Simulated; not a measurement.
# ZrNbB4: a trial structure relaxed

Where does this trial cell of ZrNbB4 go when cell and atoms are let free?

Program: an electronic-structure code. Level of theory: DFT PBE, scalar-relativistic, plane waves, PAW. These are calculated values, not measurements.

## 1. The system as given

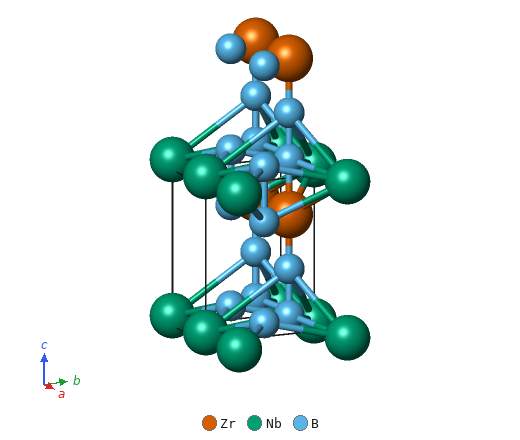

Start, viewed slightly off an axis; zirconium orange, niobium teal, boron blue. 2×1×2 cells are drawn. Atoms on the faces are drawn again on the opposite ones.

Structure file:

```cif
data_structure
_symmetry_space_group_name_H-M 'P3m1'
_symmetry_Int_Tables_number 156
_cell_length_a 4.1938
_cell_length_b 4.1938
_cell_length_c 4.4542
_cell_angle_alpha 90.000
_cell_angle_beta 90.000
_cell_angle_gamma 120.000
_cell_volume 67.84
loop_
_atom_site_label
_atom_site_type_symbol
_atom_site_symmetry_multiplicity
_atom_site_Wyckoff_symbol
_atom_site_fract_x
_atom_site_fract_y
_atom_site_fract_z
_atom_site_occupancy
Zr1 Zr 1 b 0.33333 0.66667 0.80907 1
Nb1 Nb 1 a 0.00000 0.00000 0.06713 1
B1 B 1 b 0.33333 0.66667 0.46113 1
B2 B 1 c 0.66667 0.33333 0.17695 1
B3 B 1 c 0.66667 0.33333 0.82400 1
B4 B 1 b 0.33333 0.66667 0.16498 1
```

The cell is invented: random cell by space group and Wyckoff sites (P3m1, No. 156). Its size is a rough estimate.

## 2. Probe: one point on a coarse mesh

File input.yaml:

```yaml
crystal:
  lattice:
    - [4.19379011, 0.0, 0.0]
    - [-2.09689505, 3.63192877, 0.0]
    - [0.0, 0.0, 4.45415912]
  atoms:
    - { symbol: Zr, position: [0.33333333, 0.66666667, 0.80907472] }
    - { symbol: Nb, position: [0.0, 0.0, 0.0671315] }
    - { symbol: B, position: [0.33333333, 0.66666667, 0.46113397] }
    - { symbol: B, position: [0.66666667, 0.33333333, 0.17694946] }
    - { symbol: B, position: [0.66666667, 0.33333333, 0.82400378] }
    - { symbol: B, position: [0.33333333, 0.66666667, 0.16498069] }
basis:
  ecutwfc: 420
kpoints:
  mp_grid: { grid: [6, 6, 4] }
hamiltonian:
  xc: pbe
scf:
  occupations: { method: gaussian, width: 0.1 }
  lower_state_search: "off"
output:
  forces: true
  stress: true
  eigenvalues: true
```

On the command line:

```
$ dft run input.yaml --threads 1 --pin off --max-ram 2560MiB --backend cpu --events-out ev --progress --plain --runs-dir out
```

Output, cut to the lines that bear on the results:

```text
[...]
SCF converged after 7 iterations
Free energy (F): -9342.325681 eV
[...]
E sigma→0 (E₀):  -9342.315624 eV
Entropy (-TS):   -0.020115 eV (-3.352 meV/atom)
Fermi energy:    13.124828 eV
[...]
--- Forces (eV/Å), atoms counted from 1 ---
  atom   1  Zr    -0.00000000    -0.00000000    -0.79083667
  atom   2  Nb     0.00000000     0.00000000     3.92506279
  atom   3  B     -0.00000000    -0.00000000    -8.74034061
  atom   4  B     -0.00000000    -0.00000000     1.37129831
  atom   5  B     -0.00000000     0.00000000    -1.30449575
  atom   6  B      0.00000000     0.00000000     5.53927416
[...]
--- Stress (GPa, compression-positive) ---
        9.042450       0.000000       0.000000
        0.000000       9.042450       0.000000
        0.000000       0.000000     173.902450
  P = ⅓ Tr σ = 63.9958 GPa (639.958 kbar)
--- Band table (eV; the first three rows and the last of 24) ---
  k-point 0: bands = ["-41.7264", "-34.6262", "-17.9361", "-17.8942", "-17.8942", "-15.1373", "-12.4823", "-12.4823", "1.6243", "5.2868", "7.7200", "7.7200", "8.7783", "10.5887", "10.8657", "10.8657", "11.6433", "11.6433", "12.4651", "13.2455", "13.2455", "14.5432", "16.7753", "17.6071", "17.6071"]
[...]
```

It took 1.9 s on 1 thread of AMD EPYC 9R45 (Zen 5), shared host; peak memory 0.36 GiB.

The probe gives pressure 64.0 GPa, largest force 8.74 eV/Å, gap on this mesh none (metal). A cheap, loose relaxation comes first.

(Part 1 of 3 ends here.)
